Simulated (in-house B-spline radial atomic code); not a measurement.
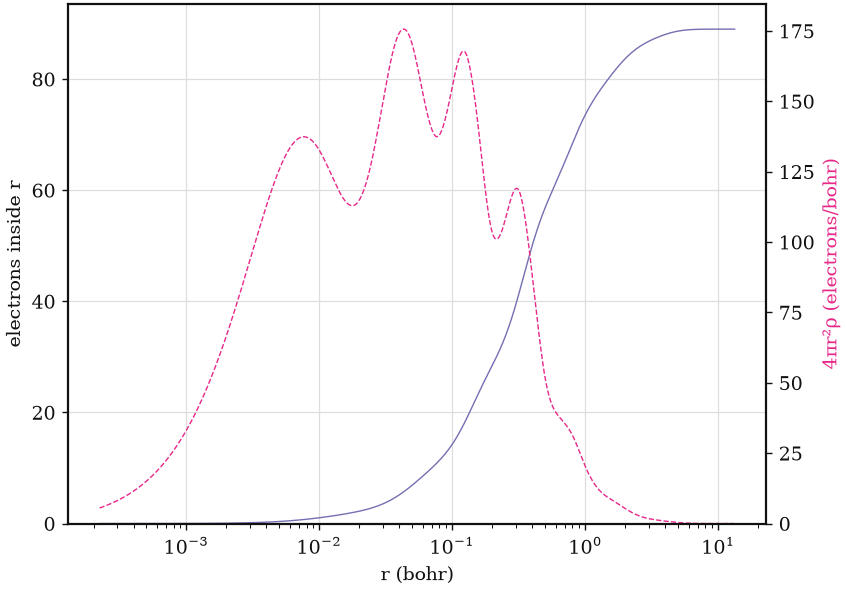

Th⁺ (Z = 90, 89 electrons); electrons: [Rn] 6d1 7s2 (high spin). All numbers are computed, not measured: scalar-relativistic (spin-free one-electron X2C) exchange-only LDA (Slater), spin-polarised, spherical fractional occupations, Fermi nucleus, basis-set limit (an in-house B-spline radial code). Radial functions and radii carry no picture-change correction.

The plot shows the number of electrons inside radius r (solid) and the radial density 4πr²ρ (dashed).

**Describe it and give its main numbers.**

The count levels off at 89 electrons. Half of them lie within 0.344 bohr, 90 % within 1.50 bohr and 99 % within 4.07 bohr. The radial density has minima at 0.018, 0.076 and 0.22 bohr, where the count stands at 2.0, 10.9 and 30.0; these part the shells that the density resolves.

Time and hardware: the calculation behind this took 0.71 s of wall time on one thread (processor not recorded).
